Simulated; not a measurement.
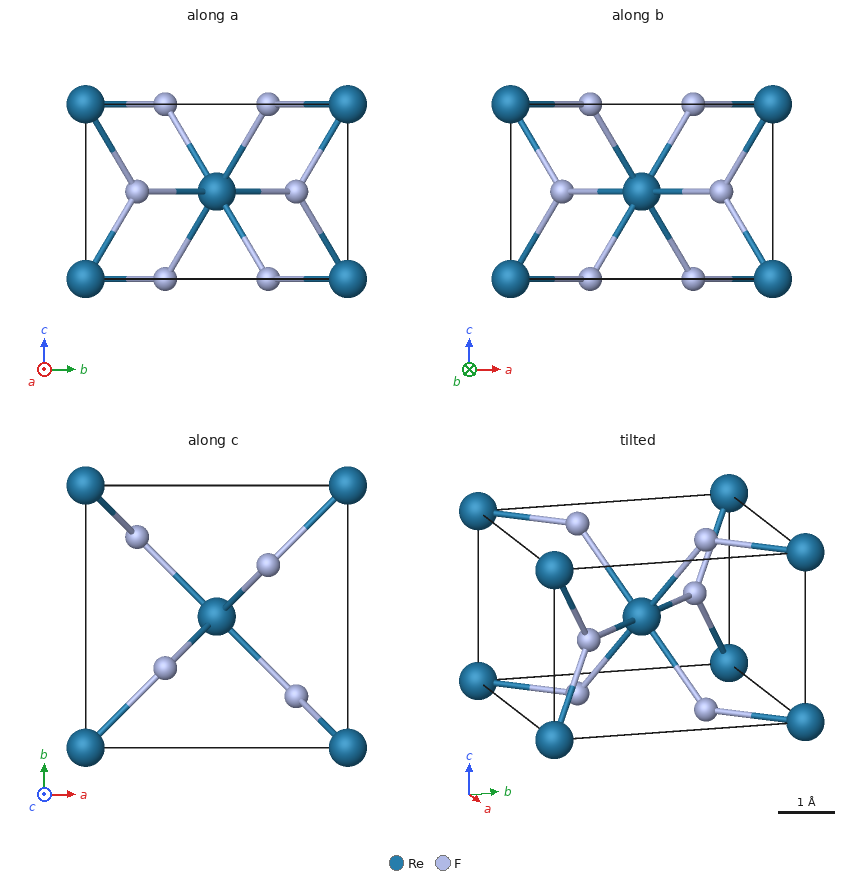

Shown here is a ball-and-stick view of the crystal, taken along the a axis, along the b axis, along the c axis and slightly off an axis. The wireframe shows the conventional unit cell.

Lattice parameters: a = 4.6834 Å, b = 4.6834 Å, c = 3.1200 Å, α = 90.000°, β = 90.000°, γ = 90.000°.

**Record the structure as a CIF with its space group and independent sites, with free fractional coordinates to two decimals.**

```cif
data_structure
_symmetry_space_group_name_H-M 'P 42/m n m'
_symmetry_Int_Tables_number 136
_cell_length_a 4.6834
_cell_length_b 4.6834
_cell_length_c 3.1200
_cell_angle_alpha 90.000
_cell_angle_beta 90.000
_cell_angle_gamma 90.000
_cell_volume 68.43
loop_
_atom_site_label
_atom_site_type_symbol
_atom_site_symmetry_multiplicity
_atom_site_Wyckoff_symbol
_atom_site_fract_x
_atom_site_fract_y
_atom_site_fract_z
_atom_site_occupancy
Re1 Re 2 a 0.00 0.00 0.00 1
F1 F 4 f 0.30 0.30 0.00 1
```

The structure is a generated cell, made by putting these elements into a known structure type (the compound may or may not exist in this form); no relaxation was done. A calculation with the program used it as input.

At this level of theory the cell isn't at rest (compressed, at 35 GPa), so its distances can differ from those at equilibrium, the more so the softer the solid.

The run behind this (6 atoms in its input) needed 86 s of wall time on 2 threads (processor not recorded). The program was a development build.
